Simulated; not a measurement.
**Mg/GaN/Mg: the effect of an inserted layer**

Aim: how does a layer inserted at one face change the conductance of Mg/GaN/Mg? Both electrodes are Mg hcp(0001); the barrier is GaN wurtzite(0001) (whole bilayers). In the first transport cell, after relaxation, the nearest pair of electrode and barrier is Mg–N at 2.45 Å, at a slant, at the lower face and Mg–Ga at 2.99 Å, at a slant, at the upper one. Added layers are forced onto the same net, whatever their own spacing. All share a net of side 3.22 Å, which strains the lower electrode by +0.9 % and the barrier by +0.0 %, against typed lattice constants near PBE's. The first steps treat the bulk electrodes alone.

Main program and level: unnamed code; PBE DFT, plane waves, PAW files, in the first sound run; inputs show where later runs differ.

**1. The structure**

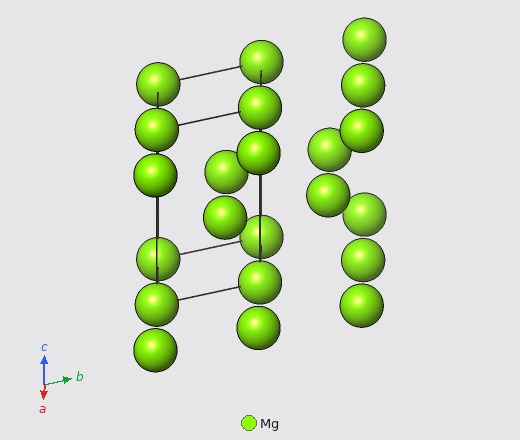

Start, viewed from a free direction; magnesium green. 2×2×1 cells are drawn. Some periodic images of atoms are drawn too.

**2. The strained electrode**

The electrode is held to the junction's net and relaxed along the normal; its spacing is used for the ideal lead layers.

File input.yaml:

```yaml
crystal:
  lattice:
    - [3.22, 0.0, 0.0]
    - [-1.61, 2.7886018002, 0.0]
    - [0.0, 0.0, 5.1558338558]
  atoms:
    - { symbol: Mg, position: [0.0, 0.0, 0.0] }
    - { symbol: Mg, position: [0.3333333333, 0.6666666667, 0.5] }
kpoints:
  mp_grid: { grid: [12, 12, 6] }
scf:
  occupations: { method: fermi_dirac, width: 0.1 }
  max_iter: 150
hamiltonian:
  xc: pbe
relax:
  f_tol: 0.01
  max_steps: 40
  cell: { fix: [a, b, angles] }
```

Command:

```console
$ dft run input.yaml --threads 4 --pin off --max-ram 10240MiB --backend cpu --events-out ev --progress --plain --runs-dir out
```

Numbers of over 12 decimals in the logs are rounded to 6 here.

What it wrote:

```text
Engine: dft, aarch64-unknown-linux-gnu
Pseudopotentials: kind: paw
Pseudopotential: Mg, paw, valence charge 10, recommended cutoff 420 eV (normal), Mg.paw
Functional definition: PBE
  parameter kappa = 0.804
  parameter beta = 0.066725
  exchange = pbe_x(kappa = kappa, mu = beta*pi^2/3)
  correlation = pbe_c(beta = beta)
Crystal: 2 atoms, lattice volume = 46.296 Å³
Basis set: ecut = 420 eV, 929 PW (Γ), exchange–correlation on 48×48×72 points (8 copies of the dense FFT grid, shifted against one another)
Bands: 14, of which v1, the nominal top of the filled ones, is band 10 counted from 1 (9 counted from 0)
Symmetry: 24 space group operations
Space group: P63/mmc (ITA 194), of the structure as read, at distance tolerance 3.6e-5 Å
k-points: 76 of 864
Non-local potential: Mg, projectors of the file, l = 0: 3, l = 1: 2, l = 2: 1
PAW form: soft (Blöchl's): semilocal exchange-correlation on the pseudo side does not see the compensation charge
PAW one-centre angular grid: Mg, 110 points (default); XC on 64 Gauss nodes
Initial density: superposition of atomic densities (neutral atoms: chi_scale 0, normalization atom), corrected by the library's trained network
Initial wavefunctions: pseudopotential atomic-orbital guess
Functional: x = pbe(κ = 0.804, μ = 0.219515), c = pbe(β = 0.066725)
SCF iter   1: F=—  HF=-3847.622703 eV  |F-HF|=—  |Δ(HF+E_count)|=         —  Δρ=9.12e-4  dr2=4.57e-4  ethr=1.77e-3  ⟨swp⟩=5.0  Hψ=5362  notcnv=0
preconditioner: auto → none  [metal: Δε(μ)=0.069 eV  Ē_g=6.866 eV  σ=0.100 eV  W_gap=0.17  n_scr=8 (ndim 8)  ℏωp=10.9 eV  f_vac=0.000  D(μ)=0.81/eV (n_scr^D=2)  sad-step TF]
SCF iter   2: F=—  HF=-3847.622320 eV  |F-HF|=—  |Δ(HF+E_count)|=   3.84e-4  Δρ=6.11e-4  dr2=2.09e-4  ethr=2.28e-6  ⟨swp⟩=2.0  Hψ=2216  notcnv=0
SCF iter   3: F=—  HF=-3847.622335 eV  |F-HF|=—  |Δ(HF+E_count)|=   1.56e-5  Δρ=2.75e-4  dr2=1.74e-5  ethr=1.05e-6  ⟨swp⟩=2.0  Hψ=1830  notcnv=0
SCF iter   4: F=—  HF=-3847.622329 eV  |F-HF|=—  |Δ(HF+E_count)|=   6.42e-6  Δρ=1.06e-4  dr2=2.11e-6  ethr=8.70e-8  ⟨swp⟩=2.1  Hψ=1708  notcnv=0
iter 5 did not close the SCF: its close was put off for the readings that it lacked (scf_convergence_deferred on its scf_iter line)
SCF iter   5: F=-3847.622327 eV  HF=-3847.622327 eV  |F-HF|=1.71e-8  |Δ(HF+E_count)|=   2.19e-6  Δρ=9.89e-6  dr2=1.59e-8  ethr=1.05e-8  ⟨swp⟩=2.0  Hψ=1786  notcnv=0
SCF iter   6: F=-3847.622327 eV  HF=-3847.622327 eV  |F-HF|=6.29e-9  |Δ(HF+E_count)|=   3.57e-9  Δρ=4.67e-6  dr2=3.80e-9  ethr=7.96e-11  ⟨swp⟩=1.9  Hψ=3332  notcnv=0
SCF 1 converged in 6 iterations: F = -3847.622327 eV  dr2 = 3.80e-9
  greatest PAW one-centre occupation: 1.000 electrons in one spin orbital (limit 2), on the Mg atom at site 1 (counted from 0), in its partial waves of l = 0
relax step   1: F+E_penalty+E_count = -3847.62232672 eV  Δ(F+E_penalty+E_count) = +0.000e0 eV  max|allowed force component| = 5.551e-17 eV/Å  Δτ_max = 0.0000 Å  P = -0.271 GPa  Ω = 46.296 Å³  fix = [a, b, alpha, beta, gamma]  reactions: a -0.360, b -0.360 GPa  (6 SCF iters, dr2 threshold 1.00e-7 eV, accepted)
Crystal: 2 atoms, lattice volume = 46.254 Å³
Initial density: handed on by an earlier stage of this run
Initial wavefunctions: those handed on with the density
iter 1 solved again at ethr=4.96e-10 eV; its pass at ethr=3.10e-3 eV (dr2=9.91e-8 eV) is discarded
SCF iter   1: F=—  HF=-3847.622338 eV  |F-HF|=—  |Δ(HF+E_count)|=         —  Δρ=1.43e-5  dr2=1.06e-7  ethr=4.96e-10  ⟨swp⟩=3.0  Hψ=8068  notcnv=0
preconditioner: auto → none  [metal: Δε(μ)=0.074 eV  Ē_g=6.870 eV  σ=0.100 eV  W_gap=0.18  n_scr=8 (ndim 8)  ℏωp=10.9 eV  f_vac=0.000  D(μ)=0.81/eV (n_scr^D=2)]
SCF iter   2: F=-3847.622344 eV  HF=-3847.622344 eV  |F-HF|=2.20e-8  |Δ(HF+E_count)|=   5.69e-6  Δρ=6.27e-6  dr2=2.21e-8  ethr=1.13e-10  ⟨swp⟩=2.9  Hψ=4168  notcnv=0
SCF 2 converged in 2 iterations: F = -3847.622344 eV  dr2 = 2.21e-8
relax step   2: F+E_penalty+E_count = -3847.62234354 eV  Δ(F+E_penalty+E_count) = -1.682e-5 eV  max|allowed force component| = 4.163e-17 eV/Å  Δτ_max = 0.0000 Å  P = -0.240 GPa  Ω = 46.254 Å³  energy of the carried Pulay correction = +7.837e-7 eV  fix = [a, b, alpha, beta, gamma]  reactions: a -0.345, b -0.345 GPa  (2 SCF iters, dr2 threshold 2.25e-8 eV, accepted)
Initial wavefunctions: pseudopotential atomic-orbital guess (no wavefunctions were taken with the density)
iter 1 solved again at ethr=2.28e-8 eV; its pass at ethr=3.10e-3 eV (dr2=4.56e-6 eV) is discarded
SCF iter   1: F=—  HF=-3847.622337 eV  |F-HF|=—  |Δ(HF+E_count)|=         —  Δρ=6.16e-6  dr2=2.03e-8  ethr=2.28e-8  ⟨swp⟩=3.8  Hψ=8634  notcnv=0
SCF iter   2: F=—  HF=-3847.622343 eV  |F-HF|=—  |Δ(HF+E_count)|=   6.23e-6  Δρ=2.96e-6  dr2=4.90e-9  ethr=1.01e-10  ⟨swp⟩=2.0  Hψ=1857  notcnv=0
SCF iter   3: F=—  HF=-3847.622343 eV  |F-HF|=—  |Δ(HF+E_count)|=   4.67e-9  Δρ=5.87e-7  dr2=1.07e-10  ethr=2.45e-11  ⟨swp⟩=2.0  Hψ=1227  notcnv=0
SCF iter   4: F=-3847.622343 eV  HF=-3847.622343 eV  |F-HF|=7.73e-12  |Δ(HF+E_count)|=  1.36e-12  Δρ=1.99e-7  dr2=1.56e-11  ethr=1.00e-12  ⟨swp⟩=5.0  Hψ=4388  notcnv=0
SCF 3 converged in 4 iterations: F = -3847.622343 eV  dr2 = 1.56e-11
relax step   3: F+E_penalty+E_count = -3847.62234293 eV  Δ(F+E_penalty+E_count) = +6.108e-7 eV  max|allowed force component| = 3.701e-17 eV/Å  Δτ_max = 0.0000 Å  P = -0.240 GPa  Ω = 46.254 Å³  fix = [a, b, alpha, beta, gamma]  reactions: a -0.345, b -0.345 GPa  stress off target by 2.93e-2 GPa on what of the cell is left free  SCF on the basis re-selected at this cell (its energy is not comparable with the rows above)  (4 SCF iters)
basis re-selected at this cell: Δ(F+E_penalty+E_count) = +6.108e-7 eV, ΔP = +0.000 GPa vs the last step (what re-selecting the basis moved, of the pressure what is left beyond the Pulay correction that the steps carried, after the strain that the cell walked since its last selection, with what the two solves' SCF thresholds leave and, on support functions, any second-order correction that the steps lacked; it is no m [...]
SCF converged after 4 iterations
Free energy (F): -3847.622343 eV
Harris-Foulkes:  -3847.622343 eV  (|F-HF|=7.73e-12)
Internal energy: -3847.595962 eV  (E = F + TS)
E sigma→0 (E₀):  -3847.609152 eV
Entropy (-TS):   -0.026381 eV (-13.191 meV/atom)
Fermi energy:    5.559116 eV
--- Per-component energies (eV) ---
  E_band       = -716.249326
  E_kinetic    = 149.566970
  E_local      = -3246.824682  (includes V_loc(G=0)·N_el)
  E_nonlocal   = 191.381565
  E_hartree    = 1159.743067
  E_xc         = -56.762750
  E_vxc        = -73.222220  (∫ρ·V_xc dr)
  E_paw        = -585.089119  (= ΣΔE_a)
  E_vpaw       = -56.637166  (= ΣTr[D̂ρ^β])
  E_aug_tail   = -0.000007  (compensation charges beyond the density's cutoff)
  E_ewald      = -1459.611006
  E_smearing   = -0.026381  (= −TS)
  E_closure    = -0.000000  (closes the sum)
  Σ components = -3847.622343   (vs F -3847.622343, Δ=0.00e0)
--- Forces (eV/Å), atoms counted from 1 ---
  atom   1  Mg     0.00000000     0.00000000     0.00000000
  atom   2  Mg     0.00000000    -0.00000000     0.00000000
  max |Σ_I F_I| component: 1.39e-17 eV/Å
--- Stress (GPa, compression-positive) ---
       -0.344819      -0.000000       0.000000
        0.000000      -0.344819       0.000000
        0.000000       0.000000      -0.029326
  P = ⅓ Tr σ = -0.2397 GPa (-2.397 kbar)
--- Relaxed structure (2 steps of the walk, 2 accepted, 1 SCFs on fresh bases) ---
  F+E_penalty+E_count = -3847.62234293 eV   max|allowed force component| = 3.701e-17 eV/Å   (the final SCF, on the basis selected at the relaxed cell)
  cell:  # Å, volume = 46.2545 Å³
    - [3.220000, 0, 0.0]
    - [-1.610000, 2.788602, 0.0]
    - [0.0, 0.0, 5.151234]
  atoms:
    - { symbol: Mg, position: [9.251858539620023e-18, -5.08852219630634e-17, 0.0] }
    - { symbol: Mg, position: [0.333333, 0.666667, 0.500000] }
```

Wall time 2.8 s (4 threads of Arm Neoverse V1, shared host); peak memory 0.4 GiB; 6.4 s of CPU time.

Little changed from the start: no atom moved by 0.005 Å and no cell edge by 0.1 %.

This step gave:

| Quantity | Value |
| --- | --- |
| free energy | -3847.6223 eV |
| Fermi energy | 5.559 eV |
| pressure | -0.2397 GPa |

[end of part 1 of 6]

[Logs are printed without paths, hosts, clocks, repeated set-up lines and the standing remarks that a program may print on its own settings, such as how far it seeks lower states.]

[Hosts, paths, dates, database ids (printed as entryN), source tags and the programs' standing remarks are cut or masked in the printed files.]
